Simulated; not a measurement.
## InPH4O3: geometry relaxation

- system: InPH4O3
- method: RKS PBE0-D4/def2-SVPD

Figures and captions count atoms from 1; the log counts them from 0 in places.

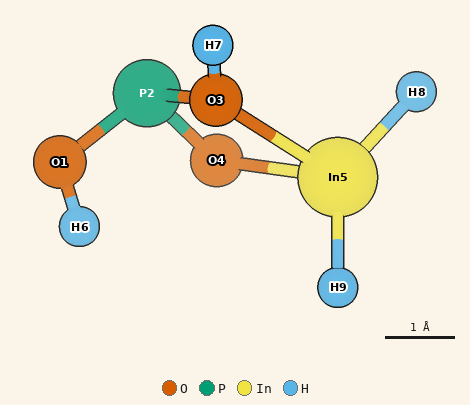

*The structure as given in the input (ball-and-stick view, seen at a tilt; atoms are numbered from 1 in the order of the input). Sticks mark near contacts.*

Bond lengths as drawn: H–In 1.72 Å, H–O 0.98 Å, In–O 2.17 to 2.35 Å and O–P 1.61 to 1.83 Å.

### Input
```yaml
crystal:
  periodic: [false, false, false]
  atoms:
    - { symbol: O, position_ang: [-1.10951, 1.709975, 1.280449] }
    - { symbol: P, position_ang: [-0.36587, 1.463387, -0.196134] }
    - { symbol: O, position_ang: [1.032517, 0.421799, 0.352477] }
    - { symbol: O, position_ang: [-1.128401, 0.190249, -0.807826] }
    - { symbol: In, position_ang: [0.260905, -1.473114, -0.793564] }
    - { symbol: H, position_ang: [-1.518985, 0.887196, 1.621189] }
    - { symbol: H, position_ang: [1.893445, 0.879547, 0.380991] }
    - { symbol: H, position_ang: [1.175107, -1.486094, -2.252095] }
    - { symbol: H, position_ang: [-0.239207, -2.592956, 0.414512] }
basis:
  gaussian: { orbitals: def2-SVPD }
hamiltonian:
  xc: pbe0
  dispersion: d4
output:
  forces: true
relax:
  f_tol: 0.003
  max_steps: 120
```

Machine: 1 thread of AMD EPYC (Zen 3), 24 GiB of memory available, shared host.

Run as:
```bash
dft run input.yaml --threads 1 --pin off --max-ram 2560MiB --backend cpu --events-out ev --progress --plain --runs-dir out
```

### What the program printed
```
The last accepted step is kept in [file] (removed where the run ends without a failure and the disk answers)
Engine: dft, x86_64-unknown-linux-gnu
Functional definition: PBE0
  parameter a = 0.25
  parameter kappa = 0.804
  parameter beta = 0.06672455060314922
  exchange = (1 - a)*pbe_x(kappa = kappa, mu = beta*pi^2/3) + a*exact_x
  correlation = pbe_c(beta = beta)
1700 factors; integrals over basis functions are off by at most 2.8e-4 eV
mean field evaluation 1: about -20642.0974 eV, gradient 8.1e1 eV
mean field evaluation 2: about -20609.8899 eV, gradient 1.5e2 eV
mean field evaluation 4: about -20653.2048 eV, gradient 1.3e1 eV
mean field evaluation 8: about -20653.5534 eV, gradient 4.9e-1 eV
mean field evaluation 16: about -20653.5539 eV, gradient 2.6e-5 eV
mean field -20653.55388056 eV, -759.0041056291 hartree, gradient 6.0e-6 eV, S^2 0.000000; 0 other end points of the search recorded, 0 dependent functions left out
the calculation of the forces begins
reference -20653.55392414 eV, -759.0041072303 hartree; 32, 32 occupied and 125, 125 virtual orbitals, 1700 factors
relax step   1: F+E_penalty+E_count = -20653.74659060 eV  Δ(F+E_penalty+E_count) = +0.000e0 eV  max|allowed force component| = 7.920e-1 eV/Å  Δτ_max = 0.0000 Å  (29 SCF iters, accepted)
these checks for a lower state are left out or cut short: starts, cluster_reference, orbital_swaps, neighbouring_geometries, increment
1700 factors; integrals over basis functions are off by at most 2.7e-4 eV
mean field -20653.58686680 eV, -759.0053178511 hartree, gradient 1.4e-5 eV, S^2 0.000000; 0 other end points of the search recorded, 0 dependent functions left out
[... from here on the field's lines of each further geometry are left out, up to the last ...]
relax step   2: F+E_penalty+E_count = -20653.78122481 eV  Δ(F+E_penalty+E_count) = -3.463e-2 eV  max|allowed force component| = 4.491e-1 eV/Å  Δτ_max = 0.0376 Å  (32 SCF iters, accepted)
relax step   3: F+E_penalty+E_count = -20653.79195933 eV  Δ(F+E_penalty+E_count) = -1.073e-2 eV  max|allowed force component| = 1.022e-1 eV/Å  Δτ_max = 0.0149 Å  (32 SCF iters, accepted)
relax step   4: F+E_penalty+E_count = -20653.79311761 eV  Δ(F+E_penalty+E_count) = -1.158e-3 eV  max|allowed force component| = 6.085e-2 eV/Å  Δτ_max = 0.0091 Å  (33 SCF iters, accepted)
relax step   5: F+E_penalty+E_count = -20653.79270279 eV  Δ(F+E_penalty+E_count) = +4.148e-4 eV  max|allowed force component| = 1.382e-1 eV/Å  Δτ_max = 0.0194 Å  (32 SCF iters, rejected (line search))
relax step   6: F+E_penalty+E_count = -20653.79380198 eV  Δ(F+E_penalty+E_count) = -6.844e-4 eV  max|allowed force component| = 2.111e-2 eV/Å  Δτ_max = 0.0095 Å  (32 SCF iters, accepted)
relax step   7: F+E_penalty+E_count = -20653.79426697 eV  Δ(F+E_penalty+E_count) = -4.650e-4 eV  max|allowed force component| = 3.098e-2 eV/Å  Δτ_max = 0.0205 Å  (33 SCF iters, accepted)
relax step   8: F+E_penalty+E_count = -20653.79456026 eV  Δ(F+E_penalty+E_count) = -2.933e-4 eV  max|allowed force component| = 5.950e-2 eV/Å  Δτ_max = 0.0186 Å  (32 SCF iters, accepted)
relax step   9: F+E_penalty+E_count = -20653.79479672 eV  Δ(F+E_penalty+E_count) = -2.365e-4 eV  max|allowed force component| = 1.054e-1 eV/Å  Δτ_max = 0.0241 Å  (32 SCF iters, accepted)
relax step  10: F+E_penalty+E_count = -20653.79474247 eV  Δ(F+E_penalty+E_count) = +5.425e-5 eV  max|allowed force component| = 6.889e-2 eV/Å  Δτ_max = 0.0141 Å  (32 SCF iters, rejected (line search))
relax step  11: F+E_penalty+E_count = -20653.79506009 eV  Δ(F+E_penalty+E_count) = -2.634e-4 eV  max|allowed force component| = 1.585e-2 eV/Å  Δτ_max = 0.0069 Å  (33 SCF iters, accepted)
relax step  12: F+E_penalty+E_count = -20653.79514631 eV  Δ(F+E_penalty+E_count) = -8.622e-5 eV  max|allowed force component| = 1.241e-2 eV/Å  Δτ_max = 0.0134 Å  (33 SCF iters, accepted)
relax step  13: F+E_penalty+E_count = -20653.79511346 eV  Δ(F+E_penalty+E_count) = +3.284e-5 eV  max|allowed force component| = 4.073e-2 eV/Å  Δτ_max = 0.0126 Å  (33 SCF iters, rejected (line search))
relax step  14: F+E_penalty+E_count = -20653.79518014 eV  Δ(F+E_penalty+E_count) = -3.383e-5 eV  max|allowed force component| = 7.706e-3 eV/Å  Δτ_max = 0.0063 Å  (25 SCF iters, accepted)
relax step  15: F+E_penalty+E_count = -20653.79519116 eV  Δ(F+E_penalty+E_count) = -1.103e-5 eV  max|allowed force component| = 6.848e-3 eV/Å  Δτ_max = 0.0077 Å  (33 SCF iters, accepted)
the calculation of the forces begins
reference -20653.60053946 eV, -759.0058203119 hartree; 32, 32 occupied and 125, 125 virtual orbitals, 1700 factors
relax step  16: F+E_penalty+E_count = -20653.79519334 eV  Δ(F+E_penalty+E_count) = -2.179e-6 eV  max|allowed force component| = 2.777e-3 eV/Å  Δτ_max = 0.0019 Å  (22 SCF iters, accepted)
1700 factors; integrals over basis functions are off by at most 2.6e-4 eV
mean field evaluation 128: about -20653.6002 eV, gradient 3.5e-1 eV
```

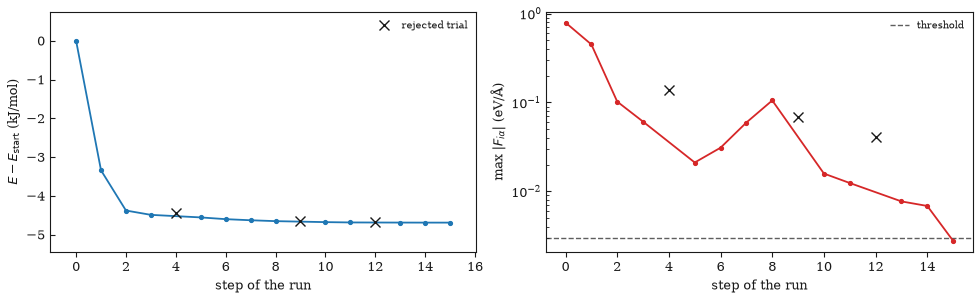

*Progress of the relaxation, step by step (the first geometry is step 0 here and step 1 in the log).*

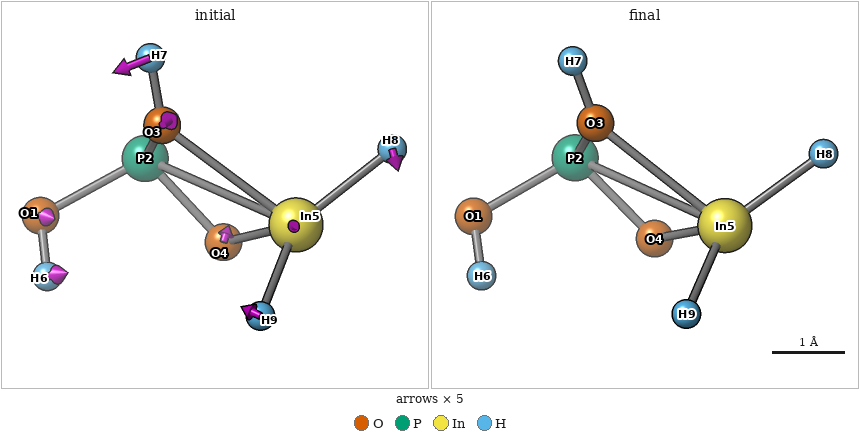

*Before (left) and after (right) the relaxation, at one scale (ball-and-stick view, seen at a tilt). The pink arrows give the displacements, magnified 5 times.*

The largest move after the best rigid fit is that of H7, 0.12 Å. Largest moves by element: H 0.12 Å, O 0.09 Å, In 0.04 Å, P 0.01 Å. Distances before and after: P2–O3 1.828 → 1.781 Å, O4–In5 2.167 → 2.131 Å, P2–In5 3.062 → 3.038 Å, O1–P2 1.672 → 1.649 Å. Among the angles that change: In5–O3–H7 133.1° → 140.9°, O1–P2–In5 113.9° → 111.1°, P2–O3–H7 114.6° → 117.2°. After 15 geometry steps the energy has fallen by 4.69 kJ/mol. Largest force component: 0.79 eV/Å at the start, 0.0028 eV/Å at the end. The line search rejected the trial steps at points 4, 9, 12 (counted from 0) and went back. (Atoms are counted from 1 in the order of the input.)

```
mean field -20653.60049551 eV, -759.0058186968 hartree, gradient 5.0e-5 eV, S^2 0.000000; 1 other end points of the search recorded, 0 dependent functions left out
the calculation of the forces begins
reference -20653.60053946 eV, -759.0058203119 hartree; 32, 32 occupied and 125, 125 virtual orbitals, 1700 factors
Total energy: -20653.79523729 eV, -759.0129753253 hartree
Atom 0 at    -1.079450     1.643426     1.275037 Å, force    -0.000600    -0.001702     0.000326 eV/Å
Atom 1 at    -0.361278     1.471689    -0.199686 Å, force    -0.000434     0.001478    -0.001430 eV/Å
Atom 2 at     1.024297     0.458534     0.275285 Å, force     0.002777    -0.000623     0.000990 eV/Å
Atom 3 at    -1.094643     0.218701    -0.839628 Å, force     0.001074    -0.000737     0.000254 eV/Å
Atom 4 at     0.232787    -1.448007    -0.794490 Å, force    -0.001018     0.000670    -0.000564 eV/Å
Atom 5 at    -1.466435     0.817695     1.599640 Å, force     0.000037     0.000998     0.000564 eV/Å
Atom 6 at     1.848403     0.910352     0.484008 Å, force    -0.001878    -0.000271    -0.000456 eV/Å
Atom 7 at     1.133720    -1.540515    -2.244972 Å, force     0.000149     0.000068    -0.000193 eV/Å
Atom 8 at    -0.237400    -2.531885     0.444805 Å, force    -0.000107     0.000118     0.000509 eV/Å
Dipole moment:     0.474954    -0.380663     0.127597 e Å
```

### Trajectory as extended XYZ (Å, eV, eV/Å), 16 frames, from step=1 to step=16
```
9
Properties=species:S:1:pos:R:3:forces:R:3 step=1 energy=-20653.74659
O    -1.1095    1.7100    1.2804    0.0820  -0.6567  -0.4048
P    -0.3659    1.4634   -0.1961   -0.2555  -0.7920   0.3964
O     1.0325    0.4218    0.3525    0.0304   0.4421  -0.2205
O    -1.1284    0.1902   -0.8078    0.6061   0.4128   0.3638
In    0.2609   -1.4731   -0.7936   -0.1481   0.2963   0.0691
H    -1.5190    0.8872    1.6212    0.2398   0.4909  -0.2110
H     1.8934    0.8795    0.3810   -0.5440  -0.2706  -0.0149
H     1.1751   -1.4861   -2.2521   -0.0723  -0.0109   0.1361
H    -0.2392   -2.5930    0.4145    0.0617   0.0881  -0.1140
9
Properties=species:S:1:pos:R:3:forces:R:3 step=2 energy=-20653.78122
O    -1.0948    1.6878    1.2744    0.1219  -0.2056  -0.3394
P    -0.3614    1.4586   -0.1989   -0.1365  -0.4491   0.3398
O     1.0219    0.4175    0.3428   -0.1323   0.3093  -0.1231
O    -1.1198    0.1936   -0.8072    0.2196   0.3298   0.1693
In    0.2477   -1.4484   -0.7814   -0.0269   0.0241   0.0039
H    -1.5038    0.8704    1.6027    0.0570   0.1366  -0.0428
H     1.8750    0.8698    0.3769   -0.1204  -0.0832   0.0096
H     1.1644   -1.4781   -2.2170    0.0496  -0.0045  -0.0839
H    -0.2292   -2.5711    0.4077   -0.0319  -0.0573   0.0666
9
Properties=species:S:1:pos:R:3:forces:R:3 step=3 energy=-20653.79196
O    -1.0885    1.6757    1.2712    0.0269  -0.0050  -0.0626
P    -0.3585    1.4574   -0.1904    0.0600  -0.0543   0.0709
O     1.0160    0.4281    0.3366   -0.0587   0.1022  -0.0448
O    -1.1080    0.2016   -0.8026   -0.0208   0.0014  -0.0164
In    0.2475   -1.4480   -0.7797   -0.0261  -0.0199  -0.0212
H    -1.4983    0.8608    1.5937   -0.0264  -0.0128   0.0391
H     1.8655    0.8794    0.3791    0.0359  -0.0021   0.0257
H     1.1641   -1.4852   -2.2235    0.0060  -0.0048   0.0018
H    -0.2399   -2.5699    0.4156    0.0031  -0.0047   0.0077
9
Properties=species:S:1:pos:R:3:forces:R:3 step=4 energy=-20653.79312
O    -1.0866    1.6698    1.2731   -0.0067  -0.0164   0.0024
P    -0.3565    1.4580   -0.1874    0.0609   0.0340  -0.0047
O     1.0177    0.4342    0.3300   -0.0215   0.0461  -0.0274
O    -1.1071    0.2066   -0.8069   -0.0095  -0.0479  -0.0126
In    0.2415   -1.4482   -0.7824   -0.0129  -0.0106  -0.0102
H    -1.4991    0.8552    1.5940   -0.0160  -0.0006   0.0306
H     1.8665    0.8864    0.3838    0.0098  -0.0071   0.0198
H     1.1648   -1.4937   -2.2221   -0.0026  -0.0016   0.0007
H    -0.2410   -2.5683    0.4180   -0.0015   0.0042   0.0014
9
Properties=species:S:1:pos:R:3:forces:R:3 step=5 energy=-20653.79270 accepted=F
O    -1.0842    1.6642    1.2748    0.0607   0.0785  -0.0665
P    -0.3505    1.4574   -0.1895   -0.1043  -0.0587   0.1382
O     1.0211    0.4359    0.3212   -0.0507   0.0386  -0.0238
O    -1.1028    0.2040   -0.8054    0.0060  -0.0131  -0.0630
In    0.2441   -1.4509   -0.7895   -0.0505  -0.0105   0.0274
H    -1.5054    0.8581    1.6039    0.0051  -0.0390  -0.0198
H     1.8600    0.8997    0.3964    0.1082   0.0026   0.0299
H     1.1627   -1.5065   -2.2284    0.0176   0.0048  -0.0250
H    -0.2450   -2.5618    0.4166    0.0078  -0.0032   0.0026
9
Properties=species:S:1:pos:R:3:forces:R:3 step=6 energy=-20653.79380
O    -1.0856    1.6659    1.2736   -0.0030  -0.0020   0.0052
P    -0.3544    1.4587   -0.1878   -0.0011   0.0019  -0.0090
O     1.0191    0.4385    0.3231    0.0096   0.0211  -0.0137
O    -1.1044    0.2062   -0.8098    0.0037  -0.0091  -0.0030
In    0.2388   -1.4507   -0.7849   -0.0069   0.0007  -0.0033
H    -1.5004    0.8536    1.5976   -0.0011  -0.0011   0.0081
H     1.8663    0.8917    0.3917    0.0009  -0.0086   0.0174
H     1.1632   -1.4974   -2.2235   -0.0017  -0.0053  -0.0018
H    -0.2427   -2.5664    0.4200   -0.0004   0.0025   0.0001
9
Properties=species:S:1:pos:R:3:forces:R:3 step=7 energy=-20653.79427
O    -1.0852    1.6593    1.2747   -0.0017   0.0161   0.0118
P    -0.3541    1.4611   -0.1885   -0.0307   0.0009  -0.0050
O     1.0217    0.4460    0.3144    0.0310  -0.0051  -0.0131
O    -1.1005    0.2081   -0.8155    0.0116   0.0055  -0.0034
In    0.2365   -1.4507   -0.7893    0.0006   0.0009   0.0048
H    -1.4973    0.8468    1.6016    0.0079  -0.0065  -0.0083
H     1.8653    0.9018    0.4094   -0.0193  -0.0152   0.0101
H     1.1578   -1.5131   -2.2291   -0.0002   0.0025  -0.0013
H    -0.2444   -2.5595    0.4224    0.0008   0.0009   0.0044
9
Properties=species:S:1:pos:R:3:forces:R:3 step=8 energy=-20653.79456
O    -1.0843    1.6511    1.2754    0.0020   0.0257   0.0130
P    -0.3543    1.4646   -0.1905   -0.0384  -0.0177  -0.0019
O     1.0229    0.4493    0.3023    0.0595   0.0159   0.0014
O    -1.0967    0.2130   -0.8255    0.0037   0.0111  -0.0028
In    0.2323   -1.4512   -0.7919    0.0133   0.0082   0.0119
H    -1.4906    0.8357    1.6023    0.0106  -0.0091  -0.0162
H     1.8627    0.9060    0.4274   -0.0446  -0.0311   0.0027
H     1.1521   -1.5196   -2.2322   -0.0049  -0.0050  -0.0017
H    -0.2441   -2.5488    0.4327   -0.0010   0.0020  -0.0065
9
Properties=species:S:1:pos:R:3:forces:R:3 step=9 energy=-20653.79480
O    -1.0847    1.6440    1.2762   -0.0008   0.0108   0.0156
P    -0.3567    1.4689   -0.1924   -0.0326  -0.0163  -0.0174
O     1.0246    0.4554    0.2922    0.1054   0.0407   0.0155
O    -1.0922    0.2178   -0.8357    0.0092   0.0176   0.0106
In    0.2344   -1.4486   -0.7917   -0.0057  -0.0003  -0.0022
H    -1.4804    0.8229    1.6020    0.0083  -0.0011  -0.0145
H     1.8592    0.9132    0.4502   -0.0927  -0.0576  -0.0113
H     1.1413   -1.5350   -2.2394    0.0032   0.0013   0.0051
H    -0.2455   -2.5388    0.4386    0.0058   0.0049  -0.0013
9
Properties=species:S:1:pos:R:3:forces:R:3 step=10 energy=-20653.79474 accepted=F
O    -1.0802    1.6437    1.2762    0.0223   0.0663   0.0071
P    -0.3557    1.4709   -0.1946   -0.0410  -0.0316   0.0172
O     1.0278    0.4584    0.2832   -0.0481  -0.0387  -0.0116
O    -1.0943    0.2157   -0.8258   -0.0075   0.0188  -0.0397
In    0.2331   -1.4474   -0.7920    0.0065  -0.0264   0.0030
H    -1.4818    0.8224    1.5918   -0.0078  -0.0330   0.0061
H     1.8557    0.9124    0.4638    0.0689   0.0313   0.0169
H     1.1365   -1.5360   -2.2420   -0.0007   0.0041   0.0056
H    -0.2411   -2.5401    0.4393    0.0073   0.0092  -0.0045
9
Properties=species:S:1:pos:R:3:forces:R:3 step=11 energy=-20653.79506
O    -1.0828    1.6443    1.2772    0.0044   0.0060   0.0004
P    -0.3582    1.4696   -0.1935   -0.0028  -0.0001  -0.0029
O     1.0252    0.4550    0.2878    0.0064   0.0090  -0.0026
O    -1.0948    0.2185   -0.8344    0.0026   0.0001   0.0007
In    0.2320   -1.4480   -0.7935    0.0098   0.0015   0.0055
H    -1.4786    0.8216    1.5986    0.0006  -0.0051   0.0002
H     1.8571    0.9104    0.4560   -0.0159  -0.0127   0.0007
H     1.1419   -1.5354   -2.2389   -0.0034   0.0014  -0.0009
H    -0.2420   -2.5360    0.4406   -0.0019  -0.0002  -0.0010
9
Properties=species:S:1:pos:R:3:forces:R:3 step=12 energy=-20653.79515
O    -1.0809    1.6431    1.2762    0.0021   0.0078  -0.0040
P    -0.3594    1.4710   -0.1967   -0.0040  -0.0124   0.0080
O     1.0246    0.4566    0.2824    0.0052   0.0051  -0.0036
O    -1.0941    0.2183   -0.8360   -0.0049   0.0056  -0.0070
In    0.2333   -1.4479   -0.7930    0.0007   0.0001   0.0013
H    -1.4729    0.8181    1.5966   -0.0007  -0.0019   0.0030
H     1.8532    0.9100    0.4689   -0.0004  -0.0026   0.0024
H     1.1367   -1.5363   -2.2424   -0.0003  -0.0012   0.0021
H    -0.2407   -2.5328    0.4440    0.0022  -0.0004  -0.0022
9
Properties=species:S:1:pos:R:3:forces:R:3 step=13 energy=-20653.79511 accepted=F
O    -1.0785    1.6432    1.2755   -0.0070  -0.0033   0.0193
P    -0.3606    1.4704   -0.1984   -0.0075   0.0339  -0.0407
O     1.0251    0.4595    0.2738    0.0124  -0.0295   0.0118
O    -1.0956    0.2178   -0.8376    0.0101  -0.0051   0.0079
In    0.2325   -1.4486   -0.7935   -0.0021   0.0030  -0.0059
H    -1.4693    0.8186    1.5980   -0.0022  -0.0031   0.0059
H     1.8502    0.9101    0.4811   -0.0038   0.0068  -0.0008
H     1.1352   -1.5377   -2.2432   -0.0011  -0.0025   0.0012
H    -0.2391   -2.5334    0.4443    0.0012  -0.0003   0.0013
9
Properties=species:S:1:pos:R:3:forces:R:3 step=14 energy=-20653.79518
O    -1.0803    1.6435    1.2759   -0.0001  -0.0008  -0.0009
P    -0.3603    1.4713   -0.1977   -0.0030   0.0005  -0.0001
O     1.0244    0.4575    0.2793    0.0077   0.0012   0.0005
O    -1.0947    0.2188   -0.8377    0.0012  -0.0002  -0.0010
In    0.2328   -1.4477   -0.7937   -0.0001   0.0004   0.0005
H    -1.4704    0.8183    1.5982    0.0004   0.0015   0.0016
H     1.8514    0.9100    0.4749   -0.0059  -0.0029   0.0000
H     1.1359   -1.5387   -2.2429    0.0002   0.0005  -0.0012
H    -0.2388   -2.5330    0.4437   -0.0005  -0.0003   0.0008
9
Properties=species:S:1:pos:R:3:forces:R:3 step=15 energy=-20653.79519
O    -1.0796    1.6434    1.2753   -0.0003  -0.0043  -0.0007
P    -0.3611    1.4715   -0.1993   -0.0011   0.0040  -0.0026
O     1.0244    0.4583    0.2759    0.0068   0.0006   0.0025
O    -1.0948    0.2187   -0.8392    0.0020  -0.0004   0.0013
In    0.2329   -1.4479   -0.7943   -0.0011  -0.0001  -0.0009
H    -1.4673    0.8177    1.5991    0.0000   0.0023   0.0014
H     1.8492    0.9101    0.4823   -0.0065  -0.0020  -0.0014
H     1.1341   -1.5399   -2.2447   -0.0002  -0.0003   0.0004
H    -0.2378   -2.5318    0.4449    0.0003   0.0002  -0.0002
9
Properties=species:S:1:pos:R:3:forces:R:3 step=16 energy=-20653.79519
O    -1.0795    1.6434    1.2750   -0.0006  -0.0017   0.0003
P    -0.3613    1.4717   -0.1997   -0.0004   0.0015  -0.0014
O     1.0243    0.4585    0.2753    0.0028  -0.0006   0.0010
O    -1.0946    0.2187   -0.8396    0.0011  -0.0007   0.0003
In    0.2328   -1.4480   -0.7945   -0.0010   0.0007  -0.0006
H    -1.4664    0.8177    1.5996    0.0000   0.0010   0.0006
H     1.8484    0.9104    0.4840   -0.0019  -0.0003  -0.0005
H     1.1337   -1.5405   -2.2450    0.0001   0.0001  -0.0002
H    -0.2374   -2.5319    0.4448   -0.0001   0.0001   0.0005
```

### Summary

- outcome: converged
- total energy: −20653.7952 eV
- mean-field energy: −20653.6005 eV
- largest force (length of the vector) at the end: 0.003 eV/Å
- wall time: 2.9 min
- peak memory: 0.49 GiB
